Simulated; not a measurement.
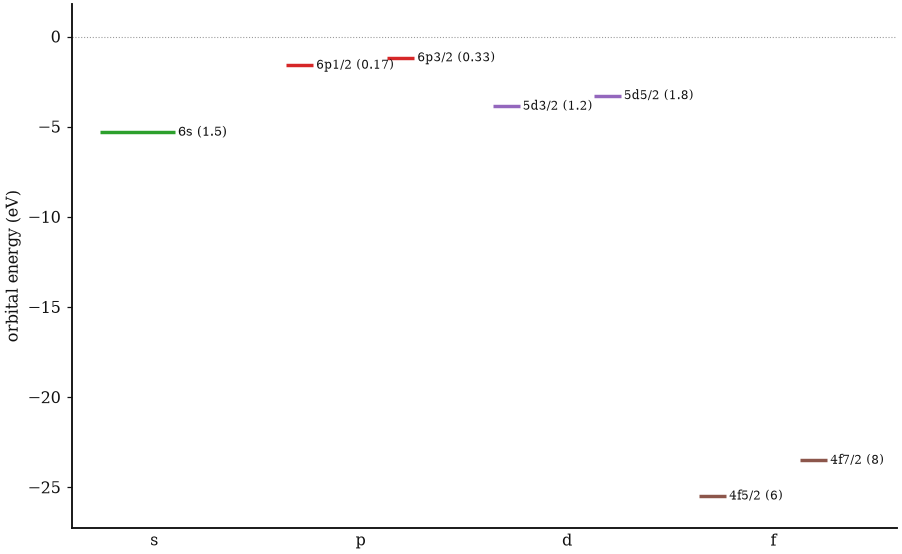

Fig. 1: The outer levels are drawn (occupations in brackets, the lower j at the left of each column). The highest occupied level is 6p3/2 at −1.18 eV. From the top down the occupied levels run 6p3/2 (−1.18 eV), 6p1/2 (−1.59 eV), 5d5/2 (−3.28 eV), 5d3/2 (−3.86 eV), 6s (−5.31 eV), 4f7/2 (−23.5 eV), 4f5/2 (−25.5 eV). Spin-orbit splittings: 6p 0.413 eV, 5d 0.586 eV, 4f 1.98 eV.

Ta: atomic calculation

System: atomic tantalum (Ta) in the configuration [Xe] 4f14 5d3 6s1.5 6p0.5 (open shells shared over both j by 2j + 1).
Method: Dirac Kohn-Sham, exchange-only B88, spin-unpolarised, spherical densities, point nucleus (the in-house radial solver).

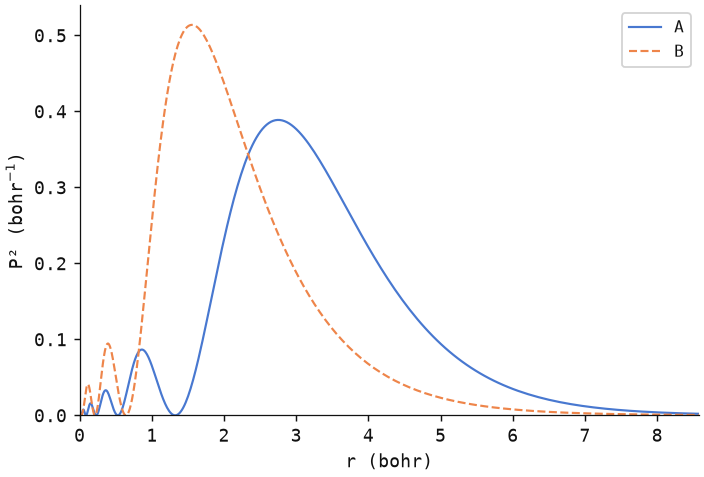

Fig. 2: The radial probability densities P² (large components) of 6s and 5d3/2. A is 6s; B is 5d3/2. 5d3/2: outer maximum at 1.56 bohr, ⟨r⟩ = 2.19 bohr, 2 nodes, eigenvalue −3.86 eV; 6s: outer maximum at 2.75 bohr, ⟨r⟩ = 3.30 bohr, 5 nodes, eigenvalue −5.31 eV. The innermost lobes are too small to be seen at this scale.

These pictures come from the run below.

### Input
```
Z 73
configuration [Xe] 4f14 5d3 6s1.5 6p0.5 7s0 5f0
relativity Dirac
functional b88,
spin unpolarised
j_filling average
nucleus point
c 137.035999084
```

Energies in input and log are in hartree, lengths in bohr.

The run was one of a batch that the task file lists, launched with:
```bash
python <driver script> task.json out
```

### Log
```
1s1/2   1   2.0000       -2472.72929611
2s1/2   1   2.0000        -424.55030569
2p1/2   1   2.0000        -405.71770133
2p3/2   1   4.0000        -359.01938760
3s1/2   1   2.0000         -97.23703458
3p1/2   1   2.0000         -88.87466799
3p3/2   1   4.0000         -78.82187996
3d3/2   1   4.0000         -64.71384999
3d5/2   1   6.0000         -62.52433598
4s1/2   1   2.0000         -19.80995270
4p1/2   1   2.0000         -16.36440422
4p3/2   1   4.0000         -14.04819263
4d3/2   1   4.0000          -8.39038390
4d5/2   1   6.0000          -7.96501241
4f5/2   1   6.0000          -0.93643193
4f7/2   1   8.0000          -0.86361322
5s1/2   1   2.0000          -2.67117265
5p1/2   1   2.0000          -1.67422359
5p3/2   1   4.0000          -1.35252606
5d3/2   1   1.2000          -0.14192422
5d5/2   1   1.8000          -0.12037593
6s1/2   1   1.5000          -0.19518585
6p1/2   1   0.1667          -0.05854861
6p3/2   1   0.3333          -0.04337608
7s1/2   1   0.0000          -0.01016296
5f5/2   1   0.0000           0.00020079
5f7/2   1   0.0000           0.00020079
Etot -15622.850482631758
Ekin 17546.58680791261
Encl -38973.93652723227
Eh 6118.791326669963
Exc -314.2920899820622
err 1.0356593798109399e-08
it 15
```

### Results in brief

```
                       quantity                                                           value
                        outcome                                                       converged
                   total energy                                             −15622.8505 hartree
                 kinetic energy                                              17546.5868 hartree
        electron–nucleus energy                                             −38973.9365 hartree
                 Hartree energy                                               6118.7913 hartree
    exchange–correlation energy                                             −314.292090 hartree
radius at density 0.001 e/bohr³                                                       5.00 bohr
                 SCF iterations                                                              15
                       hardware  1 thread of AMD EPYC, 163 GiB of memory available, shared host
```

The run behind this took 0.21 s (wall time) on one thread of AMD EPYC 7R43. The machine was shared, so the time is rough.
